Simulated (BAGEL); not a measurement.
# C4H3F3 (SMILES FC1=CCC1(F)F), step by step

We compute the energy (HF/6-31G*), then the energy (NEVPT2(2,2)/6-31G*) of C4H3F3. 

The results are computed with BAGEL 1.2.2.

## (1) The system as given

C4H3F3: 10 atoms, total charge 0, spin state singlet. SMILES: `FC1=CCC1(F)F`. Geometry: relaxed at PBE0-D4/def2-TZVP.

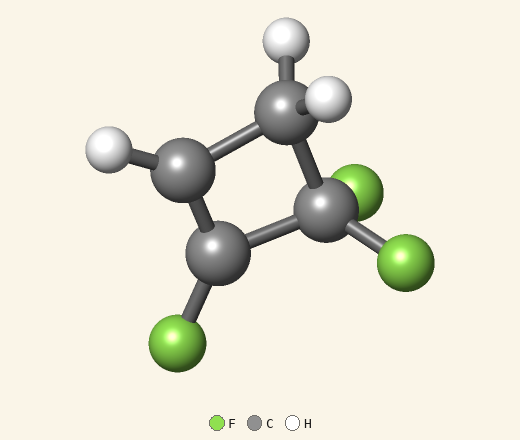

The structure, seen from a chosen angle (fluorine green, carbon grey, hydrogen white).

## (2) The energy at HF/6-31G(d) (density fitting with svp-jkfit, spherical functions) (run 1)

calc.json

```json
{ "bagel" : [

{
  "title" : "molecule",
  "basis" : "6-31gs.json",
  "df_basis" : "svp-jkfit",
  "angstrom" : true,
  "geometry" : [
    { "atom" : "F", "xyz" : [   -1.890629,   -1.486002,    0.090033 ] },
    { "atom" : "C", "xyz" : [   -0.788729,   -0.772502,    0.093633 ] },
    { "atom" : "C", "xyz" : [    0.461071,   -0.983702,    0.487633 ] },
    { "atom" : "C", "xyz" : [    0.919971,    0.405798,    0.071633 ] },
    { "atom" : "C", "xyz" : [   -0.542229,    0.628698,   -0.379767 ] },
    { "atom" : "F", "xyz" : [   -1.208429,    1.606398,    0.270133 ] },
    { "atom" : "F", "xyz" : [   -0.715629,    0.854998,   -1.698967 ] },
    { "atom" : "H", "xyz" : [    0.981271,   -1.817002,    0.936433 ] },
    { "atom" : "H", "xyz" : [    1.228771,    1.067898,    0.882333 ] },
    { "atom" : "H", "xyz" : [    1.637300,    0.444000,   -0.749900 ] }
  ]
},
{ "title" : "hf" },
{ "title" : "print", "file" : "orbitals.molden", "orbitals" : true }

]}
```

The basis set 6-31G* is read from a file made from the Basis Set Exchange's data (not shown).

The run is started by

```sh
$ BAGEL_NUM_THREADS=1 BAGEL calc.json > calc.out
```

Standard output:

```text
* using 1 threads per process

  ===============================================================
  ===============================================================

  *** Geometry ***

  { "atom" : "F", "xyz" : [     -3.572771,     -2.808137,      0.170138 ] },
  { "atom" : "C", "xyz" : [     -1.490482,     -1.459817,      0.176941 ] },
  { "atom" : "C", "xyz" : [      0.871298,     -1.858927,      0.921493 ] },
  { "atom" : "C", "xyz" : [      1.738493,      0.766847,      0.135367 ] },
  { "atom" : "C", "xyz" : [     -1.024664,      1.188067,     -0.717656 ] },
  { "atom" : "F", "xyz" : [     -2.283600,      3.035652,      0.510477 ] },
  { "atom" : "F", "xyz" : [     -1.352343,      1.615712,     -3.210582 ] },
  { "atom" : "H", "xyz" : [      1.854333,     -3.433636,      1.769602 ] },
  { "atom" : "H", "xyz" : [      2.322041,      2.018035,      1.667368 ] },
  { "atom" : "H", "xyz" : [      3.094049,      0.839038,     -1.417106 ] },

  Number of auxiliary basis functions:      585

  Since a DF basis is specified, we compute 2- and 3-index integrals:
    o Being stored without compression. Storage requirement is 0.051 GB

  Number of basis functions:      104
  Number of electrons      :       54

    * METHOD: MOLECULE                             0.35

  *** RHF ***

  === Nuclear Repulsion ===
   311.8920818765

      * DIIS with orbital gradients will be used.

  === RHF iteration (6-31gs.json) ===
      0       -451.19519892          0.01820451           0.11
      1       -451.37600295          0.01162289           0.10
      2       -451.45890517          0.00162707           0.10
      3       -451.46169340          0.00044717           0.10
      4       -451.46187975          0.00009255           0.10
      5       -451.46189404          0.00002917           0.10
      6       -451.46189512          0.00001451           0.10
      7       -451.46189536          0.00000364           0.10
      8       -451.46189538          0.00000189           0.10
      9       -451.46189539          0.00000077           0.10
     10       -451.46189539          0.00000029           0.10
     11       -451.46189539          0.00000013           0.10
     12       -451.46189539          0.00000004           0.10
     13       -451.46189539          0.00000002           0.10
     14       -451.46189539          0.00000001           0.10
    * SCF iteration converged.

    * Permanent dipole moment:
           (   -1.015782,     0.390686,    -0.403067) a.u.

    * METHOD: HF                                   1.75

    * METHOD: PRINT                                0.02

  ===============================================================
```

Wall time 2.2 s (1 thread of Arm Neoverse V2, shared host); peak memory 0.18 GiB.

## (3) The energy at NEVPT2(2,2)/6-31G(d) (density fitting with svp-jkfit, spherical functions) (run 2)

input.json

```json
{ "bagel" : [

{
  "title" : "molecule",
  "basis" : "6-31gs.json",
  "df_basis" : "svp-jkfit",
  "angstrom" : "true",
  "geometry" : [
    { "atom" : "F", "xyz" : [      -1.890629,      -1.486002,       0.090033 ] },
    { "atom" : "C", "xyz" : [      -0.788729,      -0.772502,       0.093633 ] },
    { "atom" : "C", "xyz" : [       0.461071,      -0.983702,       0.487633 ] },
    { "atom" : "C", "xyz" : [       0.919971,       0.405798,       0.071633 ] },
    { "atom" : "C", "xyz" : [      -0.542229,       0.628698,      -0.379767 ] },
    { "atom" : "F", "xyz" : [      -1.208429,       1.606398,       0.270133 ] },
    { "atom" : "F", "xyz" : [      -0.715629,       0.854998,      -1.698967 ] },
    { "atom" : "H", "xyz" : [       0.981271,      -1.817002,       0.936433 ] },
    { "atom" : "H", "xyz" : [       1.228771,       1.067898,       0.882333 ] },
    { "atom" : "H", "xyz" : [       1.637300,       0.444000,      -0.749900 ] }
  ]
},

{ "title" : "hf" },

{ "title" : "casscf", "nstate" : 1, "nact" : 2, "nclosed" : 26, "active" : [23, 31], "maxiter" : 200, "natocc" : "true" },

{ "title" : "nevpt2", "nstate" : 1, "nact" : 2, "nclosed" : 26, "active" : [23, 31], "maxiter" : 200, "natocc" : "true", "ncore" : 7 }

]}
```

The basis set 6-31G* is read from a file made from the Basis Set Exchange's data (not shown).

The run is started by

```sh
$ BAGEL_NUM_THREADS=1 BAGEL input.json > input.out
```

Standard output:

```text
* using 1 threads per process

  ===============================================================
  ===============================================================

  *** Geometry ***

  { "atom" : "F", "xyz" : [     -3.572771,     -2.808137,      0.170138 ] },
  { "atom" : "C", "xyz" : [     -1.490482,     -1.459817,      0.176941 ] },
  { "atom" : "C", "xyz" : [      0.871298,     -1.858927,      0.921493 ] },
  { "atom" : "C", "xyz" : [      1.738493,      0.766847,      0.135367 ] },
  { "atom" : "C", "xyz" : [     -1.024664,      1.188067,     -0.717656 ] },
  { "atom" : "F", "xyz" : [     -2.283600,      3.035652,      0.510477 ] },
  { "atom" : "F", "xyz" : [     -1.352343,      1.615712,     -3.210582 ] },
  { "atom" : "H", "xyz" : [      1.854333,     -3.433636,      1.769602 ] },
  { "atom" : "H", "xyz" : [      2.322041,      2.018035,      1.667368 ] },
  { "atom" : "H", "xyz" : [      3.094049,      0.839038,     -1.417106 ] },

  Number of auxiliary basis functions:      585

  Since a DF basis is specified, we compute 2- and 3-index integrals:
    o Being stored without compression. Storage requirement is 0.051 GB

  Number of basis functions:      104
  Number of electrons      :       54

    * METHOD: MOLECULE                             0.35

  *** RHF ***

  === Nuclear Repulsion ===
   311.8920818765

      * DIIS with orbital gradients will be used.

  === RHF iteration (6-31gs.json) ===
      0       -451.19519892          0.01820451           0.11
      1       -451.37600295          0.01162289           0.10
      2       -451.45890517          0.00162707           0.10
      3       -451.46169340          0.00044717           0.11
      4       -451.46187975          0.00009255           0.10
      5       -451.46189404          0.00002917           0.10
      6       -451.46189512          0.00001451           0.10
      7       -451.46189536          0.00000364           0.10
      8       -451.46189538          0.00000189           0.10
      9       -451.46189539          0.00000077           0.10
     10       -451.46189539          0.00000029           0.10
     11       -451.46189539          0.00000013           0.10
     12       -451.46189539          0.00000004           0.10
     13       -451.46189539          0.00000002           0.10
     14       -451.46189539          0.00000001           0.10
    * SCF iteration converged.

    * Permanent dipole moment:
           (   -1.015782,     0.390686,    -0.403067) a.u.

    * METHOD: HF                                   1.76

  ---------------------------
      CASSCF calculation
  ---------------------------

    ==== Active orbitals : =====
         Orbital 23
         Orbital 31
    ============================

    * nstate   :      1
    * nclosed  :     26
    * nact     :      2
    * nvirt    :     76
  === CASSCF iteration (6-31gs.json) ===

    * Using the second-order algorithm

      0  0      -451.46294553     1.50e-04      0.03

      1  0      -451.46994658     3.57e-04      0.49

      2  0      -451.47019058     4.23e-05      0.77

      3  0      -451.47019342     6.00e-06      0.76

      4  0      -451.47019346     9.61e-07      0.75

      5  0      -451.47019346     1.85e-07      0.62

      6  0      -451.47019346     4.01e-08      0.72

      7  0      -451.47019346     9.28e-09      0.50

    * Second-order optimization converged. *

     guess   0:   closed 1.                   open ..

  === FCI iteration ===

      0  0      -451.46183688     5.97e-02      0.00
      1  0      -451.47017090     2.31e-03      0.00
      2  0 *    -451.47019346     5.62e-16      0.00

     * ci vector, state   0, <S^2> = 0.0000
       2.     0.9975541707
       .2    -0.0698976141

    * METHOD: CASSCF                               4.89

    * freezing 7 orbitals

  === DF-NEVPT2 calculation ===

    * 3-index integral transformation done
    * assembly done

      NEVPT2 correlation energy:   -0.9958717628      0.41

          (+0)     -0.9262452818
          (+0)'    -0.0284171727
          (+1)     -0.0050016748
          (+1)'    -0.0000000000
          (+2)     -0.0007480217
          (-1)     -0.0290361208
          (-1)'     0.0000000000
          (-2)     -0.0064234910

      NEVPT2 total energy:       -452.4660652202

    * METHOD: NEVPT2                               0.63

  ===============================================================
```

It took 7.8 s on 1 thread of Arm Neoverse V2, shared host; peak memory 0.18 GiB.

## (4) What came out

```
                               quantity          value
         run 1, HF/6-31G*: total energy  -451.46190 Eh
        run 1, HF/6-31G*: dipole moment         2.95 D
          run 1, HF/6-31G*: HOMO energy      -10.63 eV
          run 1, HF/6-31G*: LUMO energy        4.23 eV
        run 1, HF/6-31G*: HOMO–LUMO gap       14.86 eV
run 2, NEVPT2(2,2)/6-31G*: total energy  -452.46607 Eh
```
